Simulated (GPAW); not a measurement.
# CO in line between two Ru chains: current against bias, fitted and tested on a withheld row

System: CO in line between two Ru chains, 14 Ru, 1 C and 1 O in the cell. Cell as run: a = 9.000, b = 9.000, c = 33.767 Å, angles 90.0, 90.0, 90.0°, 16 atoms. From the study “Settings that the conductance of CO in line between two Ru chains needs”.

Method: GPAW LCAO, PAW setups; Landauer transmission from Green's functions with principal layers (ASE), zero bias; GPAW LCAO, PAW setups; Landauer transmission from Green's functions with principal layers (ASE), zero bias (GPAW 26.7.0). Settings shared by all rows: DZP basis, PBE, grid spacing 0.18 Å, smearing width 0.1 eV, energies (-2, 2, 0.05) eV, broadening 0.0001 eV, 1×1×3 SCF mesh, 10 k-points along the leads, period 11.25 Å, temperature 300 K. This run has no spin polarisation, although Ru can carry a moment. The geometry was built from estimated bond lengths and not relaxed, so the numbers describe this model structure. The run had no spin polarisation, so a magnetic state, which chains and small molecules with open shells often have, wasn't tested. The currents use the zero-bias T(E) throughout, which holds only while the bias is small against the distance to the nearest feature.

Current through one cell, from the zero-bias transmission. not self-consistent under bias; the bias window is split evenly.

Computed values, one withheld:

```
bias (V)  current (μA)
     0.1          14.2
     0.2          28.3
     0.5             ?
       1         139.5
     1.5         206.2
       2         271.0
```

Fit the rows given and predict the current at bias = 0.5 V.

**Law.** With a transmission fixed at zero bias and a window split evenly, the current is odd in the bias: the first term is the conductance and the next ones follow the change of the transmission across the window. In symbols, I = c1 V + c3 V³ + c5 V⁵, with current in μA.

**Fit.** Least squares on 5 rows gives c1 = 141.549, c3 = -2.2081 and c5 = 0.17401.

```
bias (V)  computed     fit  computed − fit
     0.1      14.2   14.15            0.05
     0.2      28.3   28.29            0.01
       1     139.5  139.51           -0.01
     1.5     206.2  206.19            0.01
       2     271.0  271.00            0.00
```

In this fit the linear term is a conductance of 1.83 G₀ (G₀ = 77.48 μS).

**Prediction.** At bias = 0.5 V the law predicts 70.50 μA. The computed value is 70.6 μA, 0.10 above the prediction (0.1 % of it). The row lies between fitted rows, so this is an interpolation. The miss is 4.2 times the rms residual of the fit, 0.02.

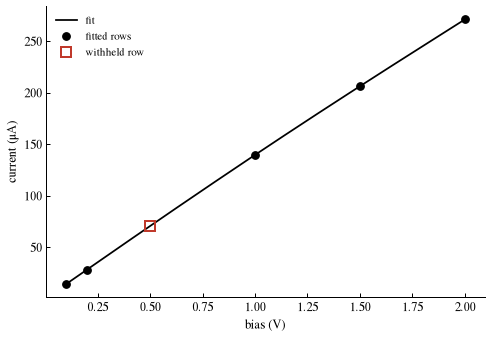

The rows, the fitted law and the withheld row.

Measured cost: 4.9 min on 2 threads of Intel Xeon 6975P-C (Granite Rapids), shared host (GPAW, transmission, PBE, LCAO, Ru14CO, 16 atoms, k-mesh 1×1×3, basis dzp, transverse mesh 1×1).

[Logs are printed without paths, hosts, clocks, repeated set-up lines and the standing remarks that a program may print on its own settings, such as how far it seeks lower states.]

[Hosts, paths, dates, database ids (printed as entryN), source tags and the programs' standing remarks are cut or masked in the printed files.]
